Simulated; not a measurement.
# 4-layer 1T-CoClBr (AA) in a perpendicular field

Aim: how the 4-layer 1T-CoClBr (AA) screens a field along its normal, and what the field does to its bands. A positive field points along +c.

Main program and level: unnamed code; plane-wave DFT, PBE+U-D3(BJ), built-in PAW.

In doubt: warnings of the run leave room for a lower electronic state, so energies may not be the lowest and differences between runs may mislead.

**1. The starting structure**

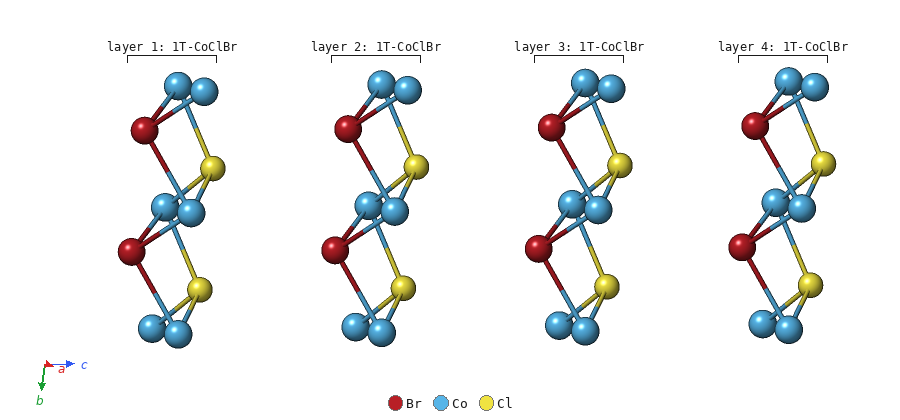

Start, viewed from the side, with the c axis across the page; bromine red, cobalt blue, chlorine yellow. 1×2×1 cells are drawn. Some periodic images of atoms are drawn too.

The cell holds 12 atoms: 4 Br, 4 Co and 4 Cl. Cell: a = 3.635 Å, b = 3.635 Å, c = 66.624 Å, α = 90.0°, β = 90.0°, γ = 120.0°. Regions: layer 1: 1T-CoClBr, 3 atoms (1 Br, 1 Co and 1 Cl); layer 2: 1T-CoClBr, 3 atoms (1 Br, 1 Co and 1 Cl); layer 3: 1T-CoClBr, 3 atoms (1 Br, 1 Co and 1 Cl); layer 4: 1T-CoClBr, 3 atoms (1 Br, 1 Co and 1 Cl). Vacuum lies along c.

**2. Relaxing the slab**

-

The starting cell is a guess, so the in-plane lattice and the atoms are relaxed first, with the slab cut off from its images along the normal.

The input, input.yaml:

```yaml
crystal:
  lattice:
    - [3.635, 0.0, 0.0]
    - [-1.8175, 3.1480023428, 0.0]
    - [0.0, 0.0, 66.6235080367]
  atoms:
    - { symbol: Br, position: [0.6666666667, 0.3333333333, 0.3662370944] }
    - { symbol: Co, position: [0.0, 0.0, 0.3842329918], spin: 3.0 }
    - { symbol: Cl, position: [0.3333333333, 0.6666666667, 0.3976580908] }
    - { symbol: Br, position: [0.6666666667, 0.3333333333, 0.4449386993] }
    - { symbol: Co, position: [0.0, 0.0, 0.4629345967], spin: 3.0 }
    - { symbol: Cl, position: [0.3333333333, 0.6666666667, 0.4763596957] }
    - { symbol: Br, position: [0.6666666667, 0.3333333333, 0.5236403043] }
    - { symbol: Co, position: [0.0, 0.0, 0.5416362017], spin: 3.0 }
    - { symbol: Cl, position: [0.3333333333, 0.6666666667, 0.5550613007] }
    - { symbol: Br, position: [0.6666666667, 0.3333333333, 0.6023419092] }
    - { symbol: Co, position: [0.0, 0.0, 0.6203378066], spin: 3.0 }
    - { symbol: Cl, position: [0.3333333333, 0.6666666667, 0.6337629056] }
  periodic: [true, true, false]
magnetization:
  spin_polarized: true
kpoints:
  mp_grid: { grid: [12, 12, 1] }
hamiltonian:
  xc: pbe
  dispersion: d3bj
  hubbard: { sites: [{ species: Co, l: d, u_eff: 3.0 }] }
scf:
  occupations: { method: fermi_dirac, width: 0.05 }
  convergence: { dr2_threshold: 1.0e-09 }
relax:
  f_tol: 0.004
  max_steps: 90
  cell: {}
output:
  write_potential: true
  write_density: true
  volumetric_format: npy
```

Launch:

```sh
dft run input.yaml --threads 8 --pin off --max-ram 12288MiB --backend cpu --events-out ev --progress --plain --runs-dir out
```

Numbers of over 12 decimals in the logs are rounded to 6 here.

Log:

```text
Warning: relax.cell: scf.convergence.dr2_threshold = 1e-9 eV is looser than the 1.5500919995e-10 eV advised for a relaxation that steers and ends on the stress (1e-10 eV for each atom of the cell: 12, times the square of relax.cell.stress_2d_tol = 0.05 N/m over 27.8 Å (the atoms' height at the walk's start and 5 Å past either face), 1.797e-2 GPa, over a crystal's default 0.05). What an SCF threshold leaves in a stress goes as its square root, and in the free energy as the threshold itself, and one threshold admits the most on a small cell: [figures from the program's tests cut] Set scf.convergence.dr2_threshold to 1.5500919995e-10 eV or tighter. [rest of the remark cut]
Br: projections on atomic orbitals take those of the free atom [Ar 3d10] 4s2 4p5, of charge +0.00 (hamiltonian.pseudopotentials.projection_atoms); the dataset's partial waves leave at most 2.8e-6 of an orbital's norm unspanned inside its sphere
Co: projections on atomic orbitals take those of the free atom [Ne] 3s2 3p6 3d7 4s2, of charge +0.00 (hamiltonian.pseudopotentials.projection_atoms); the dataset's partial waves leave at most 1.4e-6 of an orbital's norm unspanned inside its sphere
Cl: projections on atomic orbitals take those of the free atom [Ne] 3s2 3p5, of charge +0.00 (hamiltonian.pseudopotentials.projection_atoms); the dataset's partial waves leave at most 2.1e-7 of an orbital's norm unspanned inside its sphere
Engine: dft, aarch64-unknown-linux-gnu
Pseudopotentials: kind: paw
Pseudopotential: Br, paw, valence charge 7, recommended cutoff 420 eV (normal), Br.paw
Pseudopotential: Co, paw, valence charge 17, recommended cutoff 420 eV (normal), Co.paw
Pseudopotential: Cl, paw, valence charge 7, recommended cutoff 420 eV (normal), Cl.paw
Functional definition: PBE
  parameter kappa = 0.804
  parameter beta = 0.066725
  exchange = pbe_x(kappa = kappa, mu = beta*pi^2/3)
  correlation = pbe_c(beta = beta)
Crystal: 12 atoms, lattice volume = 762.372 Å³
Basis set: ecut = 420 eV, 14707 PW (Γ), exchange–correlation on 50×50×900 points (8 copies of the dense FFT grid, shifted against one another)
Bands: 82, of which v1, the nominal top of the filled ones, is band 62 counted from 1 (61 counted from 0)
Symmetry: 6 space group operations
Space group: P3m1 (ITA 156), of the structure as read, at distance tolerance 9.1e-5 Å
Magnetic group: BNS 156.49 (UNI 1279), of the structure as read, at distance tolerance 9.1e-5 Å
k-points: 19 of 144 (time reversal used)
Non-local potential: Br, projectors of the file, l = 0: 2, l = 1: 2, l = 2: 2
Non-local potential: Co, projectors of the file, l = 0: 3, l = 1: 2, l = 2: 3, l = 3: 1
Non-local potential: Cl, projectors of the file, l = 0: 2, l = 1: 2, l = 2: 2
PAW form: soft (Blöchl's): semilocal exchange-correlation on the pseudo side does not see the compensation charge
PAW one-centre angular grid: Br, 110 points (default); XC on 64 Gauss nodes
PAW one-centre angular grid: Co, 590 points (default); XC on 64 Gauss nodes
PAW one-centre angular grid: Cl, 110 points (default); XC on 64 Gauss nodes
Initial density: superposition of atomic densities (neutral atoms: chi_scale 0, normalization atom)
Starting moments: Σ|m| = 12 μB on 4 of 12 sites
Initial wavefunctions: pseudopotential atomic-orbital guess
Functional: x = pbe(κ = 0.804, μ = 0.219515), c = pbe(β = 0.066725)
SCF iter   1: F=—  HF=-35951.467709 eV  |F-HF|=—  |Δ(HF+E_count)|=         —  Δρ=3.23e-2 (↑9.06e-3 ↓3.23e-2)  dr2=7.53e0  dr2_m=2.00e0  M=11.525 μB ∫|m|=11.541 μB  β_m=0.30  ethr=3.10e-3  ⟨swp⟩=17.2  Hψ=23426  notcnv=0  defer=35
preconditioner: auto → none  [metal: Δε(μ)=0.006 eV  Ē_g=11.016 eV  σ=0.050 eV  W_gap=0.03  n_scr=72 (ndim 8)  ℏωp=12.9 eV  f_vac=0.681  D(μ)=15.82/eV (n_scr^D=40)  sad-step TF]
SCF iter   2: F=—  HF=-35951.886937 eV  |F-HF|=—  |Δ(HF+E_count)|=   4.19e-1  Δρ=1.33e-2 (↑9.69e-3 ↓1.33e-2)  dr2=1.33e0  dr2_m=4.02e-1  M=11.999 μB ∫|m|=12.031 μB  β_m=0.30  ethr=3.10e-3  ⟨swp⟩=3.4  Hψ=6386  notcnv=0  defer=428
SCF iter   3: F=—  HF=-35952.992101 eV  |F-HF|=—  |Δ(HF+E_count)|=    1.11e0  Δρ=3.14e-2 (↑5.92e-3 ↓3.14e-2)  dr2=6.61e1  dr2_m=1.73e0  M=11.650 μB ∫|m|=11.722 μB  β_m=0.30  ethr=1.07e-3  ⟨swp⟩=3.5  Hψ=5922  notcnv=0  defer=421
SCF iter   4: F=—  HF=-36132.984461 eV  |F-HF|=—  |Δ(HF+E_count)|=    1.80e2  Δρ=1.79e-1 (↑1.79e-1 ↓1.75e-1)  dr2=5.79e4  dr2_m=4.25e1  M=3.999 μB ∫|m|=4.854 μB  β_m=0.30  ethr=1.07e-3  ⟨swp⟩=29.2  Hψ=32728  notcnv=1  defer=441
SCF iter   5: F=—  HF=-35961.723138 eV  |F-HF|=—  |Δ(HF+E_count)|=    1.71e2  Δρ=1.01e-1 (↑2.45e-2 ↓1.01e-1)  dr2=4.77e2  dr2_m=1.37e1  M=6.211 μB ∫|m|=7.484 μB  β_m=0.30  ethr=1.07e-3  ⟨swp⟩=12.4  Hψ=18446  notcnv=0  defer=383
SCF iter   6: F=—  HF=-35969.245652 eV  |F-HF|=—  |Δ(HF+E_count)|=    7.52e0  Δρ=1.07e-1 (↑3.26e-2 ↓1.07e-1)  dr2=7.50e2  dr2_m=1.10e1  M=6.202 μB ∫|m|=7.513 μB  β_m=0.30  ethr=1.07e-3  ⟨swp⟩=8.0  Hψ=9671  notcnv=0  defer=379
SCF iter   7: F=—  HF=-35963.486845 eV  |F-HF|=—  |Δ(HF+E_count)|=    5.76e0  Δρ=1.34e-1 (↑4.21e-2 ↓1.34e-1)  dr2=6.14e2  dr2_m=2.03e1  M=5.183 μB ∫|m|=6.553 μB  β_m=0.30  ethr=1.07e-3  ⟨swp⟩=7.3  Hψ=9430  notcnv=0  defer=385
SCF iter   8: F=—  HF=-35952.975036 eV  |F-HF|=—  |Δ(HF+E_count)|=    1.05e1  Δρ=2.50e-2 (↑1.80e-2 ↓2.50e-2)  dr2=7.30e1  dr2_m=7.49e-1  M=7.564 μB ∫|m|=7.851 μB  β_m=0.30  ethr=1.07e-3  ⟨swp⟩=6.1  Hψ=8781  notcnv=0  defer=401
SCF iter   9: F=—  HF=-35953.708635 eV  |F-HF|=—  |Δ(HF+E_count)|=   7.34e-1  Δρ=2.08e-2 (↑1.02e-2 ↓2.08e-2)  dr2=1.09e1  dr2_m=5.70e-1  M=6.834 μB ∫|m|=7.267 μB  β_m=0.30  ethr=1.07e-3  ⟨swp⟩=3.9  Hψ=5636  notcnv=0  defer=399
Mixer restart at iter 9: flushing history
spin-set hold released at iteration 9 (site moments contracting): the magnetisation degrees of freedom join the quasi-Newton model from the next iteration; the mixer history was flushed
SCF iter  10: F=—  HF=-35992.422064 eV  |F-HF|=—  |Δ(HF+E_count)|=    3.87e1  Δρ=1.51e-1 (↑8.38e-2 ↓1.51e-1)  dr2=3.52e3  dr2_m=1.51e1  M=6.948 μB ∫|m|=8.338 μB  β_m=0.03  ethr=1.07e-3  ⟨swp⟩=13.8  Hψ=17270  notcnv=0  defer=472  recentre
SCF iter  11: F=—  HF=-35954.445513 eV  |F-HF|=—  |Δ(HF+E_count)|=    3.80e1  Δρ=2.98e-2 (↑2.98e-2 ↓2.26e-2)  dr2=2.71e2  dr2_m=1.01e0  M=7.780 μB ∫|m|=8.696 μB  β_m=0.01  ethr=1.07e-3  ⟨swp⟩=7.9  Hψ=10943  notcnv=0  defer=339
SCF iter  12: F=—  HF=-35953.939035 eV  |F-HF|=—  |Δ(HF+E_count)|=   5.06e-1  Δρ=1.91e-2 (↑1.63e-2 ↓1.91e-2)  dr2=6.24e1  dr2_m=3.51e-1  M=6.974 μB ∫|m|=7.597 μB  β_m=0.01  ethr=1.07e-3  ⟨swp⟩=2.3  Hψ=4219  notcnv=0  defer=374
[...]
iter 47 met the thresholds in force, and the SCF goes on: an eigenvalue changes by 2.00 meV, over its tolerance of 1.09 meV (output.eigenvalues, Limitations)
SCF iter  47: F=-35960.722066 eV  HF=-35960.722066 eV  |F-HF|=8.73e-11  |Δ(HF+E_count)|=  4.00e-10  Δρ=1.19e-7 (↑3.75e-8 ↓1.19e-7)  dr2=2.77e-10  dr2_m=2.45e-11  M=12.000 μB ∫|m|=12.110 μB  β_m=1.00  ethr=1.00e-12  ⟨swp⟩=2.6  Hψ=6038  notcnv=0
Mixer restart at iter 47: flushing history
SCF iter  48: F=-35960.722066 eV  HF=-35960.722066 eV  |F-HF|=5.32e-9  |Δ(HF+E_count)|=   1.45e-9  Δρ=2.94e-7 (↑1.71e-7 ↓2.94e-7)  dr2=4.81e-9  dr2_m=3.98e-11  M=12.000 μB ∫|m|=12.110 μB  β_m=1.00  ethr=1.00e-12  ⟨swp⟩=2.9  Hψ=5182  notcnv=0  defer=432  κ⁻¹=1.0e0(r=1)
SCF iter  49: F=-35960.722066 eV  HF=-35960.722066 eV  |F-HF|=0.00e0  |Δ(HF+E_count)|=  8.73e-11  Δρ=4.65e-8 (↑1.70e-8 ↓4.65e-8)  dr2=3.22e-11  dr2_m=3.45e-12  M=12.000 μB ∫|m|=12.110 μB  ethr=1.00e-12  ⟨swp⟩=2.0  Hψ=9372  notcnv=0
SCF 1 converged in 49 iterations: F = -35960.722066 eV  dr2 = 3.22e-11
Symmetry: 2 space group operations
k-points: 43 of 144 (time reversal used)
Initial density: read from a saved state, or passed on in memory by an earlier SCF of this step, an earlier step, the calling program or the single point that the run made first
Initial wavefunctions: those read from a saved state, or passed on in memory by an earlier step or the calling program
iter 1 solved again at ethr=1.00e-12 eV; its pass at ethr=8.06e-7 eV (dr2=3.23e-11 eV) is discarded
SCF iter   1: F=—  HF=-35960.722066 eV  |F-HF|=—  |Δ(HF+E_count)|=         —  Δρ=4.68e-8 (↑1.67e-8 ↓4.68e-8)  dr2=3.28e-11  dr2_m=3.53e-12  M=12.000 μB ∫|m|=12.110 μB  ethr=1.00e-12  ⟨swp⟩=1.2  Hψ=50314  notcnv=0
preconditioner: auto → Resta (q_TF=auto, 2.012 Å⁻¹)  ε∞=2.5  [insulator: Δε(μ)=1.463 eV  Ē_g=10.535 eV  σ=0.050 eV  W_gap=1.00  n_scr=84 (ndim 8)  ℏωp=12.8 eV  f_vac=0.644  D(μ)=0.00/eV (n_scr^D=0)  ε∞_Penn≈2.5  vacuum switching on, ρ_ref=8.0e-3 e/Å³]
spin=Collinear: Resta preconditioning applied to the charge; magnetization (m = ρ↑ − ρ↓) channel mixes plain (no charge-response kernel on spin).
SCF iter   2: F=—  HF=-35960.719485 eV  |F-HF|=—  |Δ(HF+E_count)|=   2.58e-3  Δρ=2.54e-4 (↑1.26e-4 ↓2.54e-4)  dr2=8.93e-4  dr2_m=4.08e-5  M=12.000 μB ∫|m|=12.110 μB  ethr=8.06e-7  ⟨swp⟩=1.6  Hψ=27879  notcnv=0
SCF iter   3: F=—  HF=-35960.722056 eV  |F-HF|=—  |Δ(HF+E_count)|=   2.57e-3  Δρ=4.12e-5 (↑1.74e-5 ↓4.12e-5)  dr2=6.76e-5  dr2_m=1.85e-6  M=12.000 μB ∫|m|=12.110 μB  ethr=8.06e-7  ⟨swp⟩=1.1  Hψ=16506  notcnv=0
SCF iter   4: F=—  HF=-35960.722067 eV  |F-HF|=—  |Δ(HF+E_count)|=   1.03e-5  Δρ=5.23e-6 (↑2.62e-6 ↓5.23e-6)  dr2=2.21e-6  dr2_m=2.59e-8  M=12.000 μB ∫|m|=12.110 μB  ethr=6.17e-8  ⟨swp⟩=1.0  Hψ=14448  notcnv=0
a single-point calculation of the run's input, under the relaxation's own `scf.mixing.negative_modes` where the relaxation goes by `scf.lower_state_search: light` itself or types `scf.max_iter`, was made at the relaxed geometry, from the atoms, in 53 SCF iterations in all. It converged -0.0 meV from the relaxation's final energy, with moments (0.14, 2.59, 0.12, 0.14, 2.59, 0.12, 0.14, 2.59, 0.12, 0.14, 2.59, 0.12 Boh [...]
SCF converged after 10 iterations
an eigenvalue changed by more than its tolerance at an iteration that met the thresholds in force, so the SCF went on 2 times, its first undamped step at iteration 8: the last check found none over its tolerance
Magnetization: 12.0000 μB (68.0000 up, 56.0000 down)
Absolute magnetization: 12.0992 μB (∫|ρ↑−ρ↓|, with the PAW one-centre terms)
Spin contamination: 0.0177 ħ² per cell (⟨S²⟩ above its minimum at these occupations)
Per-site moments (μB) at R_I (Å): [(0.136230, 1.067528), (2.589150, 1.017508), (0.120416, 1.017508), (0.137490, 1.066150), (2.588138, 1.017433), (0.120949, 1.017433), (0.137490, 1.066077), (2.588165, 1.017479), (0.120931, 1.017479), (0.136646, 1.066221), (2.590883, 1.019196), (0.118886, 1.019196)]
Free energy (F): -35960.722066 eV
Harris-Foulkes:  -35960.722066 eV  (|F-HF|=2.33e-10)
Internal energy: -35960.722066 eV  (E = F + TS)
E sigma→0 (E₀):  -35960.722066 eV
Entropy (-TS):   -0.000000 eV (-0.000 meV/atom)
Fermi energy:    -5.782231 eV
--- Per-component energies (eV) ---
  E_band       = -3424.553377
  E_kinetic    = 2944.504866
  E_local      = -1091638.981748  (includes V_loc(G=0)·N_el)
  E_nonlocal   = 2255.559730
  E_hartree    = 543378.402764
  E_xc         = -2103.872221
  E_vxc        = -1697.994352  (∫ρ·V_xc dr)
  E_hubbard    = 2.120624  (on-site DFT+U / exact-exchange correction)
  E_vhub       = -39.924730  (the Hubbard potential's part of the band-sum identity)
  E_paw        = -17698.920304  (= ΣΔE_a)
  E_vpaw       = -2004.522365  (= ΣTr[D̂ρ^β])
  E_aug_tail   = 0.000708  (compensation charges beyond the density's cutoff)
  E_ewald      = 526903.265905
  E_disp       = -2.802390  (pairwise vdW)
  E_smearing   = -0.000000  (= −TS)
  E_closure    = 0.000000  (closes the sum)
  Σ components = -35960.722066   (vs F -35960.722066, Δ=0.00e0)
--- Forces (eV/Å), atoms counted from 1 ---
  atom   1  Br    -0.00000000    -0.00000000     0.00149771
  atom   2  Co     0.00000000    -0.00000000     0.00154885
  atom   3  Cl     0.00000000     0.00000000    -0.00317806
  atom   4  Br     0.00000000    -0.00000000     0.00106409
  atom   5  Co    -0.00000000    -0.00000000     0.00116812
  atom   6  Cl    -0.00000000     0.00000000    -0.00165439
  atom   7  Br     0.00000000    -0.00000000    -0.00035440
  atom   8  Co     0.00000000    -0.00000000     0.00166700
  atom   9  Cl     0.00000000     0.00000000    -0.00157910
  atom  10  Br     0.00000000    -0.00000000     0.00061034
  atom  11  Co    -0.00000000    -0.00000000    -0.00059865
  atom  12  Cl     0.00000000     0.00000000    -0.00019204
  max |Σ_I F_I| component: 5.22e-7 eV/Å
--- 2D stress c σ (N/m, compression-positive) ---
       -0.028784       0.000000      -0.000000
        0.000000      -0.028784      -0.000000
       -0.000000      -0.000000      -0.000000
  P = ½ c Tr σ = -0.0288 N/m
--- Band table (eV; the first three rows and the last of 38) ---
  k-point 0 ↑: bands = [... 58 lower, -7.6721, -7.5699, -6.9590, -6.9590, -6.8104, -6.8104, -6.6401, -6.6401, ... 16 higher]
  k-point 1 ↑: bands = [... 58 lower, -7.7151, -7.5329, -7.2271, -7.0683, -6.9993, -6.8978, -6.8496, -6.7219, ... 16 higher]
  k-point 2 ↑: bands = [... 58 lower, -7.8535, -7.7833, -7.6313, -7.5410, -7.3722, -7.1800, -7.0875, -6.9340, ... 16 higher]
  k-point 18 ↓: bands = [... 58 lower, -4.6667, -4.5274, -4.4836, -4.3913, -4.3494, -4.2091, -4.1770, -4.0357, ... 16 higher]
  the weakly bound empty levels are not read free of the cell's end (hubbard_term)
--- Relaxed structure (11 steps of the walk, 11 accepted, 1 SCFs on fresh bases) ---
  F+E_penalty+E_count = -35960.72206642 eV   max|allowed force component| = 3.178e-3 eV/Å   (the final SCF, on the basis selected at the relaxed cell)
  cell:  # Å, volume = 771.7431 Å³
    - [3.657272, 0, 0]
    - [-1.828636, 3.167291, 0]
    - [0, 0, 66.6235080367]
  atoms:
    - { symbol: Br, position: [0.666667, 0.333333, 0.345848] }
    - { symbol: Co, position: [-2.784081065367712e-17, -1.2473197545176395e-17, 0.368307] }
    - { symbol: Cl, position: [0.333333, 0.666667, 0.387447] }
    - { symbol: Br, position: [0.666667, 0.333333, 0.434985] }
    - { symbol: Co, position: [-9.749987128498946e-18, -4.368174369255738e-18, 0.457357] }
    - { symbol: Cl, position: [0.333333, 0.666667, 0.476492] }
    - { symbol: Br, position: [0.666667, 0.333333, 0.523941] }
    - { symbol: Co, position: [8.168230674148119e-18, 3.659518253997476e-18, 0.546309] }
    - { symbol: Cl, position: [0.333333, 0.666667, 0.565446] }
    - { symbol: Br, position: [0.666667, 0.333333, 0.612999] }
    - { symbol: Co, position: [2.6289252758468137e-17, 1.1778070942346539e-17, 0.635376] }
    - { symbol: Cl, position: [0.333333, 0.666667, 0.654634] }
```

Wall time 21 min (8 threads of Arm Neoverse V2, shared host); peak memory 11 GiB.

The steps of the relaxation:

| step | energy less that of the first step (eV) | largest force component (eV/Å) | volume (Å³) |
| --- | --- | --- | --- |
| 1 | 0.0000 | 3.3235 | 762.37 |
| 2 | -3.3641 | 1.7843 | 770.97 |
| 3 | -4.0033 | 0.4381 | 802.84 |
| 4 | -4.1134 | 0.2300 | 800.82 |
| 5 | -4.2055 | 0.1218 | 791.93 |
| 6 | -4.2602 | 0.0575 | 780.45 |
| 7 | -4.2861 | 0.1045 | 773.86 |
| 8 | -4.3020 | 0.0814 | 769.45 |
| 9 | -4.3045 | 0.0222 | 772.10 |
| 10 | -4.3048 | 0.0062 | 772.06 |
| 11 | -4.3049 | 0.0032 | 771.74 |
| 12* | -4.3058 | 0.0032 | 771.74 |
| 12* | -4.3058 | 0.0032 | 771.74 |

Relaxation steps marked * repeat the geometry before them on a plane-wave basis chosen anew for their cell, so energy and pressure can jump there.

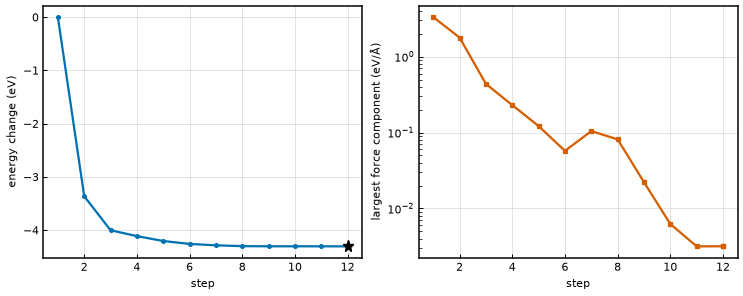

Energy and largest force along the relaxation. Stars mark steps on a basis chosen anew.

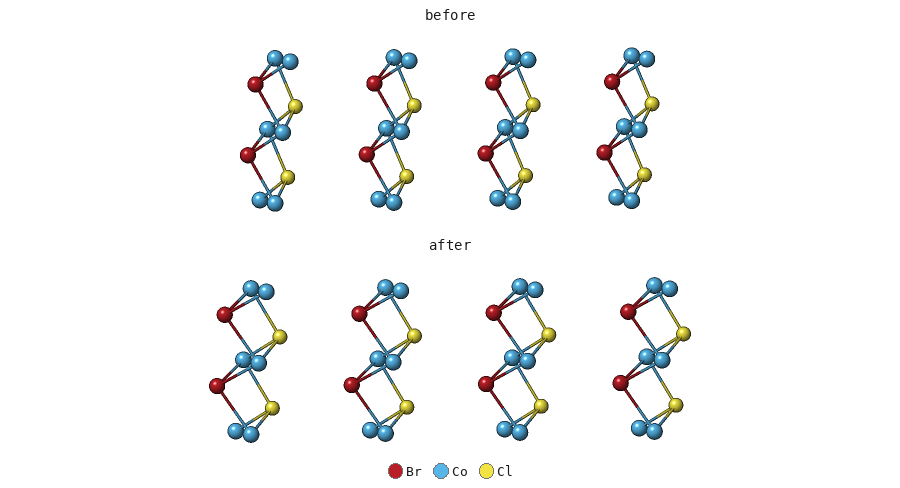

The structure before and after the relaxation, drawn at the same scale.

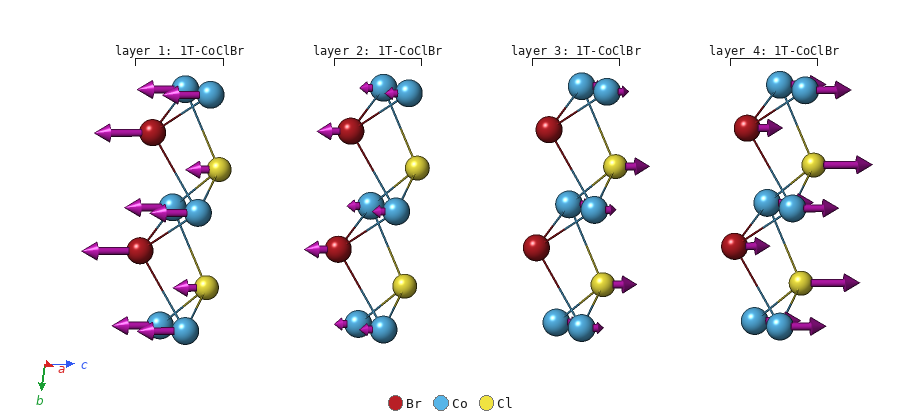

Displacements in the relaxation, scaled, measured against the changing cell; the longest in the cell stands for 1.39 Å. 1×2×1 cells are drawn. Some periodic images of atoms are drawn too.

| cell as run | before | after | change |
| --- | --- | --- | --- |
| a (Å) | 3.635 | 3.657 | +0.6 % |
| b (Å) | 3.635 | 3.657 | +0.6 % |

The atoms that moved most (Å, along periodic axes as changes of fractional coordinates times the final cell, across vacuum about the mean position):

| atom | dx | dy | dz | length |
| --- | --- | --- | --- | --- |
| Cl12 | 0.000 | 0.000 | 1.391 | 1.391 |
| Br1 | 0.000 | 0.000 | -1.358 | 1.358 |
| Co2 | 0.000 | 0.000 | -1.061 | 1.061 |
| Co11 | 0.000 | 0.000 | 1.002 | 1.002 |
| Br10 | 0.000 | 0.000 | 0.710 | 0.710 |
| Cl9 | 0.000 | 0.000 | 0.692 | 0.692 |
| Cl3 | 0.000 | 0.000 | -0.680 | 0.680 |
| Br4 | 0.000 | 0.000 | -0.663 | 0.663 |

Numbers from this step:

```yaml
total_moment: 12.00 μB
```

(Part 1 of 5 ends here.)

[Logs are printed without paths, hosts, clocks, repeated set-up lines and the standing remarks that a program may print on its own settings, such as how far it seeks lower states.]

[Hosts, paths, dates, database ids (printed as entryN), source tags and the programs' standing remarks are cut or masked in the printed files.]

[Maps of the electrostatic potential energy from the program leave out the sawtooth potential of an applied field or a dipole correction, so their vacuum need not be flat; planar profiles and work functions include it.]
